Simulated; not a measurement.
# Sr3Br: one candidate structure, part 2 of 3

Aim: relax Sr3Br from this start, Ni3Sn (D0_19) type (P6_3/mmc, No. 194), and see where it ends.

DFT PBE, scalar-relativistic, plane waves, PAW. Earlier steps stand in the parts before.

### Step 3. Rough relaxation on the coarse mesh

Contents of input.yaml:

```yaml
crystal:
  lattice:
    - [7.1909824588, 0.0, 0.0]
    - [-3.5954912294, 6.2275734875, 0.0]
    - [0.0, 0.0, 5.7718729365]
  atoms:
    - { symbol: Sr, position: [0.833, 0.666, 0.25] }
    - { symbol: Sr, position: [0.167, 0.833, 0.75] }
    - { symbol: Sr, position: [0.334, 0.167, 0.25] }
    - { symbol: Sr, position: [0.167, 0.334, 0.75] }
    - { symbol: Sr, position: [0.833, 0.167, 0.25] }
    - { symbol: Sr, position: [0.666, 0.833, 0.75] }
    - { symbol: Br, position: [0.3333333333, 0.6666666667, 0.25] }
    - { symbol: Br, position: [0.6666666667, 0.3333333333, 0.75] }
basis:
  ecutwfc: 420
kpoints:
  mp_grid: { grid: [3, 3, 4] }
hamiltonian:
  xc: pbe
scf:
  occupations: { method: gaussian, width: 0.1 }
  lower_state_search: "off"
output:
  forces: true
  stress: true
  eigenvalues: true
relax:
  adjacent_minimum: "off"
  f_tol: 0.04
  max_steps: 70
  cell: { stress_tol: 0.4 }
```

On the command line:

```sh
dft run input.yaml --threads 1 --pin off --max-ram 2560MiB --backend cpu --events-out ev --progress --plain --runs-dir out
```

Log:

```text
Warning: RAYON_NUM_THREADS=1 ignored (pool sized by the plan → 1); use --threads N
Engine: dft, x86_64-unknown-linux-gnu
Pseudopotentials: kind: paw
Pseudopotential: Sr, paw, valence charge 10, recommended cutoff 420 eV (normal), Sr.paw
Pseudopotential: Br, paw, valence charge 7, recommended cutoff 420 eV (normal), Br.paw
Functional definition: PBE
  parameter kappa = 0.804
  parameter beta = 0.06672455060314922
  exchange = pbe_x(kappa = kappa, mu = beta*pi^2/3)
  correlation = pbe_c(beta = beta)
Crystal: 8 atoms, lattice volume = 258.478 Å³
Basis set: ecut = 420 eV, 5047 PW (Γ), exchange–correlation on 100×100×80 points (8 copies of the dense FFT grid, shifted against one another)
Bands: 45, of which v1, the nominal top of the filled ones, is band 37 counted from 1 (36 counted from 0)
Symmetry: 24 space group operations
Space group: P63/mmc (ITA 194), of the structure as read, at distance tolerance 6.4e-5 Å
k-points: 9 of 36
Non-local potential: Sr, projectors of the file, l = 0: 3, l = 1: 2, l = 2: 2
Non-local potential: Br, projectors of the file, l = 0: 2, l = 1: 2, l = 2: 2
PAW form: soft (Blöchl's): semilocal exchange-correlation on the pseudo side does not see the compensation charge
PAW one-centre angular grid: Sr, 110 points (default); XC on 64 Gauss nodes
PAW one-centre angular grid: Br, 110 points (default); XC on 64 Gauss nodes
Initial density: superposition of atomic densities (neutral atoms: chi_scale 0, normalization atom), corrected by the library's trained network
Initial wavefunctions: pseudopotential atomic-orbital guess
Functional: x = pbe(κ = 0.804, μ = 0.2195149727645171), c = pbe(β = 0.06672455060314922)
SCF iter   1: F=—  HF=-26831.872444 eV  |F-HF|=—  |Δ(HF+E_count)|=         —  Δρ=3.48e-3  dr2=1.99e-1  ethr=1.77e-3  ⟨swp⟩=13.3  Hψ=2595  notcnv=0
preconditioner: auto → Kerker (q_TF=auto, 2.215 Å⁻¹)  [metal: Δε(μ)=0.077 eV  Ē_g=4.125 eV  σ=0.100 eV  W_gap=0.40  n_scr=46 (ndim 8)  ℏωp=10.8 eV  f_vac=0.000  D(μ)=8.91/eV (n_scr^D=70)]
SCF iter   2: F=—  HF=-26831.853090 eV  |F-HF|=—  |Δ(HF+E_count)|=   1.94e-2  Δρ=2.19e-3  dr2=8.38e-2  ethr=2.69e-4  ⟨swp⟩=1.1  Hψ=478  notcnv=0  defer=1
SCF iter   3: F=—  HF=-26831.838441 eV  |F-HF|=—  |Δ(HF+E_count)|=   1.46e-2  Δρ=4.62e-4  dr2=8.25e-4  ethr=1.13e-4  ⟨swp⟩=2.2  Hψ=503  notcnv=0  defer=1
SCF iter   4: F=—  HF=-26831.838773 eV  |F-HF|=—  |Δ(HF+E_count)|=   3.32e-4  Δρ=1.76e-4  dr2=1.42e-4  ethr=1.12e-6  ⟨swp⟩=2.6  Hψ=729  notcnv=0  defer=2
SCF iter   5: F=—  HF=-26831.838739 eV  |F-HF|=—  |Δ(HF+E_count)|=   3.38e-5  Δρ=6.87e-5  dr2=2.19e-5  ethr=1.92e-7  ⟨swp⟩=2.1  Hψ=659  notcnv=0  defer=2
SCF iter   6: F=—  HF=-26831.838537 eV  |F-HF|=—  |Δ(HF+E_count)|=   2.02e-4  Δρ=2.15e-5  dr2=1.09e-6  ethr=2.96e-8  ⟨swp⟩=2.8  Hψ=731  notcnv=0  defer=4
SCF iter   7: F=-26831.838537 eV  HF=-26831.838537 eV  |F-HF|=1.29e-8  |Δ(HF+E_count)|=   1.08e-7  Δρ=4.33e-6  dr2=7.20e-8  ethr=1.35e-10  ⟨swp⟩=13.8  Hψ=2410  notcnv=0
SCF 1 converged in 7 iterations: F = -26831.838537 eV  dr2 = 7.20e-8
relax step   1: F+E_penalty+E_count = -26831.83853710 eV  Δ(F+E_penalty+E_count) = +0.000e0 eV  max|allowed force component| = 3.157e-1 eV/Å  Δτ_max = 0.0000 Å  P = +7.377 GPa  Ω = 258.478 Å³  (7 SCF iters, dr2 threshold 1.00e-7 eV, accepted)
Crystal: 8 atoms, lattice volume = 290.984 Å³
Basis set: ecut = 420 eV, 5661 PW (Γ), exchange–correlation on 100×100×80 points (8 copies of the dense FFT grid, shifted against one another)
Initial density: handed on by an earlier stage of this run
Initial wavefunctions: those handed on with the density
SCF iter   1: F=—  HF=-26833.606387 eV  |F-HF|=—  |Δ(HF+E_count)|=         —  Δρ=1.17e-2  dr2=2.92e0  ethr=3.10e-3  ⟨swp⟩=9.6  Hψ=1592  notcnv=0
preconditioner: auto → Kerker (q_TF=auto, 2.172 Å⁻¹)  [metal: Δε(μ)=0.024 eV  Ē_g=4.314 eV  σ=0.100 eV  W_gap=0.14  n_scr=46 (ndim 8)  ℏωp=10.2 eV  f_vac=0.000  D(μ)=7.99/eV (n_scr^D=58)]
SCF iter   2: F=—  HF=-26833.241748 eV  |F-HF|=—  |Δ(HF+E_count)|=   3.65e-1  Δρ=6.92e-3  dr2=1.12e0  ethr=3.10e-3  ⟨swp⟩=1.1  Hψ=480  notcnv=0
SCF iter   3: F=—  HF=-26833.049103 eV  |F-HF|=—  |Δ(HF+E_count)|=   1.93e-1  Δρ=2.47e-3  dr2=3.35e-2  ethr=1.52e-3  ⟨swp⟩=3.2  Hψ=604  notcnv=0  defer=1
SCF iter   4: F=—  HF=-26833.049115 eV  |F-HF|=—  |Δ(HF+E_count)|=   1.26e-5  Δρ=7.75e-4  dr2=4.74e-3  ethr=4.53e-5  ⟨swp⟩=2.3  Hψ=627  notcnv=0  defer=7
SCF iter   5: F=—  HF=-26833.048600 eV  |F-HF|=—  |Δ(HF+E_count)|=   5.15e-4  Δρ=2.21e-4  dr2=3.49e-4  ethr=6.40e-6  ⟨swp⟩=2.0  Hψ=494  notcnv=0  defer=7
SCF iter   6: F=—  HF=-26833.048499 eV  |F-HF|=—  |Δ(HF+E_count)|=   1.01e-4  Δρ=6.39e-5  dr2=3.47e-5  ethr=4.71e-7  ⟨swp⟩=2.8  Hψ=649  notcnv=0  defer=7
SCF iter   7: F=—  HF=-26833.048497 eV  |F-HF|=—  |Δ(HF+E_count)|=   1.90e-6  Δρ=1.46e-5  dr2=1.03e-6  ethr=4.69e-8  ⟨swp⟩=2.3  Hψ=579  notcnv=0  defer=7
SCF iter   8: F=-26833.048497 eV  HF=-26833.048497 eV  |F-HF|=1.20e-8  |Δ(HF+E_count)|=   8.63e-8  Δρ=4.38e-6  dr2=1.00e-7  ethr=1.08e-9  ⟨swp⟩=13.2  Hψ=2041  notcnv=0
SCF 2 converged in 8 iterations: F = -26833.048497 eV  dr2 = 1.00e-7
relax step   2: F+E_penalty+E_count = -26833.04849724 eV  Δ(F+E_penalty+E_count) = -1.210e0 eV  max|allowed force component| = 1.515e-1 eV/Å  Δτ_max = 0.0393 Å  P = +4.439 GPa  Ω = 290.984 Å³  energy of the carried Pulay correction = -1.144e-3 eV  (8 SCF iters, dr2 threshold 8.00e-7 eV, accepted)
Crystal: 8 atoms, lattice volume = 328.281 Å³
Basis set: ecut = 420 eV, 6423 PW (Γ), exchange–correlation on 100×100×80 points (8 copies of the dense FFT grid, shifted against one another)
iter 1 solved again at ethr=1.52e-3 eV; its pass at ethr=3.10e-3 eV (dr2=1.13e0 eV) is discarded
SCF iter   1: F=—  HF=-26834.137863 eV  |F-HF|=—  |Δ(HF+E_count)|=         —  Δρ=8.54e-3  dr2=1.13e0  ethr=1.52e-3  ⟨swp⟩=1.0  Hψ=2061  notcnv=0
preconditioner: auto → Kerker (q_TF=auto, 2.128 Å⁻¹)  [metal: Δε(μ)=0.049 eV  Ē_g=4.059 eV  σ=0.100 eV  W_gap=0.27  n_scr=58 (ndim 8)  ℏωp=9.6 eV  f_vac=0.000  D(μ)=6.53/eV (n_scr^D=32)]
SCF iter   2: F=—  HF=-26833.945932 eV  |F-HF|=—  |Δ(HF+E_count)|=   1.92e-1  Δρ=4.65e-3  dr2=3.99e-1  ethr=1.52e-3  ⟨swp⟩=1.3  Hψ=413  notcnv=0
SCF iter   3: F=—  HF=-26833.852241 eV  |F-HF|=—  |Δ(HF+E_count)|=   9.37e-2  Δρ=1.87e-3  dr2=1.83e-2  ethr=5.39e-4  ⟨swp⟩=2.9  Hψ=644  notcnv=0  defer=9
SCF iter   4: F=—  HF=-26833.851535 eV  |F-HF|=—  |Δ(HF+E_count)|=   7.06e-4  Δρ=5.59e-4  dr2=4.09e-3  ethr=2.48e-5  ⟨swp⟩=2.0  Hψ=511  notcnv=0  defer=10
SCF iter   5: F=—  HF=-26833.850913 eV  |F-HF|=—  |Δ(HF+E_count)|=   6.22e-4  Δρ=2.20e-4  dr2=4.67e-4  ethr=5.52e-6  ⟨swp⟩=2.1  Hψ=498  notcnv=0  defer=9
SCF iter   6: F=—  HF=-26833.850865 eV  |F-HF|=—  |Δ(HF+E_count)|=   4.84e-5  Δρ=3.41e-5  dr2=7.91e-6  ethr=6.31e-7  ⟨swp⟩=2.0  Hψ=511  notcnv=0  defer=11
SCF iter   7: F=-26833.850867 eV  HF=-26833.850867 eV  |F-HF|=2.60e-7  |Δ(HF+E_count)|=   2.18e-6  Δρ=1.01e-5  dr2=7.25e-7  ethr=1.08e-9  ⟨swp⟩=14.4  Hψ=2305  notcnv=0
SCF 3 converged in 7 iterations: F = -26833.850867 eV  dr2 = 7.25e-7
relax step   3: F+E_penalty+E_count = -26833.85086653 eV  Δ(F+E_penalty+E_count) = -8.024e-1 eV  max|allowed force component| = 4.917e-2 eV/Å  Δτ_max = 0.0445 Å  P = +2.446 GPa  Ω = 328.281 Å³  energy of the carried Pulay correction = -2.301e-3 eV  (7 SCF iters, dr2 threshold 8.00e-7 eV, accepted)
Crystal: 8 atoms, lattice volume = 362.750 Å³
Basis set: ecut = 420 eV, 7097 PW (Γ), exchange–correlation on 100×100×80 points (8 copies of the dense FFT grid, shifted against one another)
iter 1 solved again at ethr=1.47e-3 eV; its pass at ethr=3.10e-3 eV (dr2=1.09e0 eV) is discarded
SCF iter   1: F=—  HF=-26834.468661 eV  |F-HF|=—  |Δ(HF+E_count)|=         —  Δρ=6.77e-3  dr2=1.10e0  ethr=1.47e-3  ⟨swp⟩=1.0  Hψ=1950  notcnv=0
preconditioner: auto → Kerker (q_TF=auto, 2.093 Å⁻¹)  [metal: Δε(μ)=0.060 eV  Ē_g=3.812 eV  σ=0.100 eV  W_gap=0.33  n_scr=58 (ndim 8)  ℏωp=9.1 eV  f_vac=0.000  D(μ)=5.71/eV (n_scr^D=26)]
SCF iter   2: F=—  HF=-26834.314795 eV  |F-HF|=—  |Δ(HF+E_count)|=   1.54e-1  Δρ=3.80e-3  dr2=4.22e-1  ethr=1.47e-3  ⟨swp⟩=1.0  Hψ=405  notcnv=0
SCF iter   3: F=—  HF=-26834.226956 eV  |F-HF|=—  |Δ(HF+E_count)|=   8.78e-2  Δρ=1.38e-3  dr2=1.24e-2  ethr=5.70e-4  ⟨swp⟩=3.0  Hψ=622  notcnv=0  defer=9
SCF iter   4: F=—  HF=-26834.226948 eV  |F-HF|=—  |Δ(HF+E_count)|=   8.03e-6  Δρ=3.74e-4  dr2=1.66e-3  ethr=1.68e-5  ⟨swp⟩=2.0  Hψ=513  notcnv=0  defer=9
SCF iter   5: F=—  HF=-26834.226914 eV  |F-HF|=—  |Δ(HF+E_count)|=   3.40e-5  Δρ=1.24e-4  dr2=2.10e-4  ethr=2.24e-6  ⟨swp⟩=2.1  Hψ=498  notcnv=0  defer=9
SCF iter   6: F=—  HF=-26834.226596 eV  |F-HF|=—  |Δ(HF+E_count)|=   3.18e-4  Δρ=2.28e-5  dr2=4.29e-6  ethr=2.84e-7  ⟨swp⟩=2.0  Hψ=504  notcnv=0  defer=10
SCF iter   7: F=-26834.226598 eV  HF=-26834.226598 eV  |F-HF|=9.13e-10  |Δ(HF+E_count)|=   1.68e-6  Δρ=5.17e-6  dr2=2.09e-7  ethr=1.08e-9  ⟨swp⟩=13.8  Hψ=2224  notcnv=0
SCF 4 converged in 7 iterations: F = -26834.226598 eV  dr2 = 2.09e-7
relax step   4: F+E_penalty+E_count = -26834.22659797 eV  Δ(F+E_penalty+E_count) = -3.757e-1 eV  max|allowed force component| = 1.311e-2 eV/Å  Δτ_max = 0.0029 Å  P = +0.933 GPa  Ω = 362.750 Å³  energy of the carried Pulay correction = -3.249e-3 eV  (7 SCF iters, dr2 threshold 8.00e-7 eV, accepted)
Crystal: 8 atoms, lattice volume = 388.624 Å³
Basis set: ecut = 420 eV, 7601 PW (Γ), exchange–correlation on 100×100×80 points (8 copies of the dense FFT grid, shifted against one another)
iter 1 solved again at ethr=4.13e-4 eV; its pass at ethr=3.10e-3 eV (dr2=3.06e-1 eV) is discarded
SCF iter   1: F=—  HF=-26834.388893 eV  |F-HF|=—  |Δ(HF+E_count)|=         —  Δρ=3.73e-3  dr2=3.07e-1  ethr=4.13e-4  ⟨swp⟩=1.0  Hψ=1931  notcnv=0
preconditioner: auto → Kerker (q_TF=auto, 2.069 Å⁻¹)  [metal: Δε(μ)=0.059 eV  Ē_g=3.566 eV  σ=0.100 eV  W_gap=0.33  n_scr=70 (ndim 8)  ℏωp=8.8 eV  f_vac=0.000  D(μ)=5.53/eV (n_scr^D=26)]
SCF iter   2: F=—  HF=-26834.341469 eV  |F-HF|=—  |Δ(HF+E_count)|=   4.74e-2  Δρ=2.05e-3  dr2=1.20e-1  ethr=4.13e-4  ⟨swp⟩=1.3  Hψ=410  notcnv=0
SCF iter   3: F=—  HF=-26834.312573 eV  |F-HF|=—  |Δ(HF+E_count)|=   2.89e-2  Δρ=7.88e-4  dr2=6.69e-3  ethr=1.62e-4  ⟨swp⟩=2.0  Hψ=499  notcnv=0
SCF iter   4: F=—  HF=-26834.311493 eV  |F-HF|=—  |Δ(HF+E_count)|=   1.08e-3  Δρ=2.19e-4  dr2=4.61e-4  ethr=9.04e-6  ⟨swp⟩=2.0  Hψ=591  notcnv=0
SCF iter   5: F=—  HF=-26834.310886 eV  |F-HF|=—  |Δ(HF+E_count)|=   6.07e-4  Δρ=8.71e-5  dr2=7.31e-5  ethr=6.23e-7  ⟨swp⟩=2.1  Hψ=506  notcnv=0
SCF iter   6: F=—  HF=-26834.310883 eV  |F-HF|=—  |Δ(HF+E_count)|=   2.97e-6  Δρ=1.25e-5  dr2=1.54e-6  ethr=9.87e-8  ⟨swp⟩=2.0  Hψ=515  notcnv=0
SCF iter   7: F=-26834.310883 eV  HF=-26834.310883 eV  |F-HF|=8.91e-9  |Δ(HF+E_count)|=   4.81e-7  Δρ=3.18e-6  dr2=7.42e-8  ethr=1.08e-9  ⟨swp⟩=12.7  Hψ=2113  notcnv=0
SCF 5 converged in 7 iterations: F = -26834.310883 eV  dr2 = 7.42e-8
relax step   5: F+E_penalty+E_count = -26834.31088316 eV  Δ(F+E_penalty+E_count) = -8.429e-2 eV  max|allowed force component| = 1.817e-3 eV/Å  Δτ_max = 0.0142 Å  P = +0.001 GPa  Ω = 388.624 Å³  energy of the carried Pulay correction = -3.896e-3 eV  (7 SCF iters, dr2 threshold 8.00e-7 eV, accepted)
Basis set: ecut = 420 eV, 7601 PW (Γ), exchange–correlation on 120×120×96 points (8 copies of the dense FFT grid, shifted against one another)
Initial wavefunctions: pseudopotential atomic-orbital guess (no wavefunctions were taken with the density)
iter 1 solved again at ethr=1.43e-7 eV; its pass at ethr=3.10e-3 eV (dr2=1.06e-4 eV) is discarded
SCF iter   1: F=—  HF=-26834.334925 eV  |F-HF|=—  |Δ(HF+E_count)|=         —  Δρ=2.12e-4  dr2=2.24e-5  ethr=1.43e-7  ⟨swp⟩=6.9  Hψ=3895  notcnv=0
preconditioner: auto → Resta (q_TF=auto, 2.069 Å⁻¹)  ε∞=7.8  [insulator: Δε(μ)=0.146 eV  Ē_g=3.392 eV  σ=0.100 eV  W_gap=0.70  n_scr=70 (ndim 8)  ℏωp=8.8 eV  f_vac=0.000  D(μ)=4.37/eV (n_scr^D=20)  ε∞_Penn≈7.8]
SCF iter   2: F=—  HF=-26834.334958 eV  |F-HF|=—  |Δ(HF+E_count)|=   3.26e-5  Δρ=1.12e-4  dr2=6.13e-6  ethr=3.02e-8  ⟨swp⟩=2.1  Hψ=534  notcnv=0
SCF iter   3: F=—  HF=-26834.335375 eV  |F-HF|=—  |Δ(HF+E_count)|=   4.17e-4  Δρ=5.79e-6  dr2=6.43e-8  ethr=8.28e-9  ⟨swp⟩=3.0  Hψ=787  notcnv=0
SCF iter   4: F=—  HF=-26834.335376 eV  |F-HF|=—  |Δ(HF+E_count)|=   1.13e-7  Δρ=1.29e-6  dr2=8.01e-9  ethr=6.92e-12  ⟨swp⟩=10.9  Hψ=2198  notcnv=0
SCF iter   5: F=-26834.335376 eV  HF=-26834.335376 eV  |F-HF|=2.07e-10  |Δ(HF+E_count)|=   4.78e-9  Δρ=2.94e-7  dr2=6.39e-10  ethr=6.92e-12  ⟨swp⟩=5.1  Hψ=1454  notcnv=0
SCF 6 converged in 5 iterations: F = -26834.335376 eV  dr2 = 6.39e-10
relax step   6: F+E_penalty+E_count = -26834.33537553 eV  Δ(F+E_penalty+E_count) = -2.449e-2 eV  max|allowed force component| = 1.881e-3 eV/Å  Δτ_max = 0.0000 Å  P = +0.107 GPa  Ω = 388.624 Å³  stress off target by 3.03e-1 GPa  SCF on the basis re-selected at this cell (its energy is not comparable with the rows above)  (5 SCF iters)
basis re-selected at this cell: Δ(F+E_penalty+E_count) = -2.449e-2 eV, ΔP = +0.106 GPa vs the last step (what re-selecting the basis moved, of the pressure what is left beyond the Pulay correction that the steps carried, after the strain that the cell walked since its last selection, with what the two solves' SCF thresholds leave and, on support functions, any second-order correction that the steps lacked; it is no measure of the basis error at this ecutwfc). The dense FFT grid was sized anew with the basis: this SCF ran on 60×60×48 points, the steps before it on 50×50×40, so part of this shift can come from that change (see relax.cell in the input reference). This SCF's stress stands 3.03e-1 GPa from its target on what of the cell is left free (relax.cell.stress_tol is 4.00e-1 GPa) and its largest allowed force component is 1.88e-3 eV/Å (relax.f_tol is 4.00e-2 eV/Å): within both
SCF converged after 5 iterations
Free energy (F): -26834.335376 eV
Harris-Foulkes:  -26834.335376 eV  (|F-HF|=2.07e-10)
Internal energy: -26834.313548 eV  (E = F + TS)
E sigma→0 (E₀):  -26834.324462 eV
Entropy (-TS):   -0.021827 eV (-2.728 meV/atom)
Fermi energy:    5.295063 eV
--- Per-component energies (eV) ---
  E_band       = -849.953282
  E_kinetic    = 1711.115219
  E_local      = -5013.156894  (includes V_loc(G=0)·N_el)
  E_nonlocal   = 1359.305297
  E_hartree    = 1260.960223
  E_xc         = -1555.184890
  E_vxc        = -1161.208349  (∫ρ·V_xc dr)
  E_paw        = -20662.120171  (= ΣΔE_a)
  E_vpaw       = -267.929162  (= ΣTr[D̂ρ^β])
  E_aug_tail   = -0.000007  (compensation charges beyond the density's cutoff)
  E_ewald      = -3935.232325
  E_smearing   = -0.021827  (= −TS)
  E_closure    = 0.000000  (closes the sum)
  Σ components = -26834.335376   (vs F -26834.335376, Δ=0.00e0)
--- Forces (eV/Å), atoms counted from 1 ---
  atom   1  Sr    -0.00000000     0.00188134    -0.00000000
  atom   2  Sr    -0.00162929     0.00094067    -0.00000000
  atom   3  Sr    -0.00162929    -0.00094067     0.00000000
  atom   4  Sr     0.00000000    -0.00188134     0.00000000
  atom   5  Sr     0.00162929    -0.00094067     0.00000000
  atom   6  Sr     0.00162929     0.00094067    -0.00000000
  atom   7  Br     0.00000000     0.00000000     0.00000000
  atom   8  Br    -0.00000000    -0.00000000    -0.00000000
  max |Σ_I F_I| component: 4.07e-17 eV/Å
--- Stress (GPa, compression-positive) ---
        0.009019       0.000000       0.000000
       -0.000000       0.009019       0.000000
        0.000000       0.000000       0.303044
  P = ⅓ Tr σ = 0.1070 GPa (1.070 kbar)
--- Band table (eV; the first three rows and the last of 9) ---
  k-point 0: bands = ["-31.5875", "-31.5734", "-31.5697", "-31.5697", "-31.5628", "-31.5628", "-13.6812", "-13.6590", "-13.6590", "-13.6431", "-13.6408", "-13.6407", "-13.6407", "-13.5741", "-13.5686", "-13.5686", "-13.5198", "-13.4810", "-13.4810", "-13.4603", "-13.4433", "-13.4433", "-13.4389", "-13.4389", "-10.3368", "-10.3265", "1.1603", "1.1603", "1.2246", "1.3119", "1.3119", "1.4185", "2.2175", "4.2652", "4.7978", "4.7978", "5.1349", "5.4388", "5.5636", "5.5636", "5.8031", "5.8344", "5.8344", "5.9489", "6.7683"]
  k-point 1: bands = ["-31.5854", "-31.5755", "-31.5687", "-31.5687", "-31.5638", "-31.5638", "-13.6783", "-13.6692", "-13.6692", "-13.6610", "-13.6526", "-13.6526", "-13.6028", "-13.5662", "-13.5425", "-13.5425", "-13.5278", "-13.4849", "-13.4841", "-13.4841", "-13.4430", "-13.4430", "-13.4398", "-13.4398", "-10.3343", "-10.3271", "1.1784", "1.1959", "1.1959", "1.2326", "1.3100", "1.3100", "2.6823", "4.0109", "4.6810", "4.6810", "5.3628", "5.3628", "5.3950", "5.4316", "5.8621", "5.8698", "6.2472", "6.2472", "6.3584"]
  k-point 2: bands = ["-31.5805", "-31.5805", "-31.5662", "-31.5662", "-31.5662", "-31.5662", "-13.6712", "-13.6712", "-13.6699", "-13.6699", "-13.6699", "-13.6699", "-13.5471", "-13.5471", "-13.5431", "-13.5431", "-13.5037", "-13.5037", "-13.5037", "-13.5037", "-13.4418", "-13.4418", "-13.4418", "-13.4418", "-10.3297", "-10.3297", "1.1268", "1.1268", "1.2695", "1.2695", "1.2695", "1.2695", "3.4479", "3.4479", "4.8506", "4.8506", "4.8506", "4.8506", "5.4467", "5.4467", "5.9074", "5.9074", "6.4770", "6.4770", "6.4770"]
  k-point 8: bands = ["-31.5740", "-31.5740", "-31.5727", "-31.5727", "-31.5662", "-31.5662", "-13.6592", "-13.6592", "-13.6356", "-13.6356", "-13.6123", "-13.6123", "-13.5710", "-13.5710", "-13.5404", "-13.5404", "-13.5163", "-13.5163", "-13.5106", "-13.5106", "-13.4968", "-13.4968", "-13.4560", "-13.4560", "-10.3242", "-10.3242", "0.9739", "0.9739", "1.1315", "1.1315", "1.3514", "1.3514", "3.9358", "3.9358", "5.0016", "5.0016", "5.0021", "5.0021", "6.1102", "6.1102", "6.1363", "6.1363", "6.3839", "6.3839", "6.4976"]
--- Relaxed structure (5 steps of the walk, 5 accepted, 1 SCFs on fresh bases) ---
  F+E_penalty+E_count = -26834.33537553 eV   max|allowed force component| = 1.881e-3 eV/Å   (the final SCF, on the basis selected at the relaxed cell)
  cell:  # Å, volume = 388.6235 Å³
    - [8.090421940417679, 2.6089675471033978e-33, 2.0291969810804203e-33]
    - [-4.0452109702088395, 7.006510927736703, -1.0145984905402102e-33]
    - [2.3267766668720286e-34, 0.0, 6.855768321281231]
  atoms:
    - { symbol: Sr, position: [0.8347918379395911, 0.6695836758791824, 0.25] }
    - { symbol: Sr, position: [0.16520816206040878, 0.8347918379395914, 0.75] }
    - { symbol: Sr, position: [0.33041632412081745, 0.16520816206040873, 0.25] }
    - { symbol: Sr, position: [0.1652081620604087, 0.3304163241208174, 0.75] }
    - { symbol: Sr, position: [0.8347918379395913, 0.1652081620604087, 0.25] }
    - { symbol: Sr, position: [0.6695836758791827, 0.8347918379395914, 0.75] }
    - { symbol: Br, position: [0.3333333333333333, 0.6666666666666667, 0.25] }
    - { symbol: Br, position: [0.6666666666666667, 0.3333333333333333, 0.75] }
```

Run time: 48 s. Hardware: 1 thread of Intel Xeon Platinum 8259CL at 2.50GHz (Skylake/Cascade Lake), shared host; peak memory 0.63 GiB.

Step by step:

```csv
step,E - E(step 1) (eV/cell),largest force component (eV/Å),pressure (GPa),volume (Å³)
1,0.0000,0.3157,7.38,258.48
2,-1.2100,0.1515,4.44,290.98
3,-2.0123,0.0492,2.45,328.28
4,-2.3881,0.0131,0.93,362.75
5,-2.4723,0.0018,0.00,388.62
6,-2.4968,0.0019,0.11,388.62
```

Step 1 is the start. Step 6 repeats the geometry before it on a plane-wave basis chosen anew for that cell, so its energy need not be comparable with the rows above.

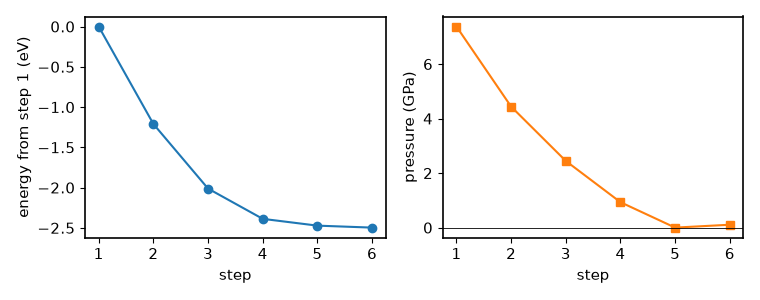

Energy and pressure along the relaxation.

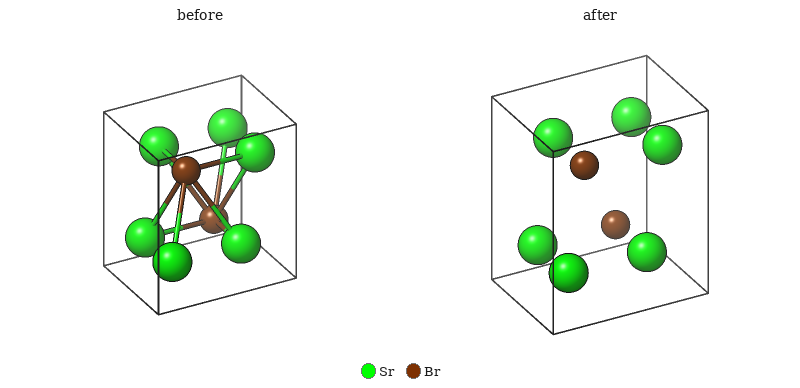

Before and after, at one scale.

|  | before | after | change |
| --- | --- | --- | --- |
| a (Å) | 7.191 | 8.090 | +12.5 % |
| b (Å) | 7.191 | 8.090 | +12.5 % |
| c (Å) | 5.772 | 6.856 | +18.8 % |
| volume (Å³/atom) | 32.31 | 48.58 | +50.4 % |
| shortest distance (Å) | 3.553 | 4.010 | +12.9 % |
| space group (0.01 Å) | P6_3/mmc | P6_3/mmc | same |

The run keeps the 24 symmetry operations of the start, so it could not have lowered the symmetry.

(Part 2 of 3 ends here.)
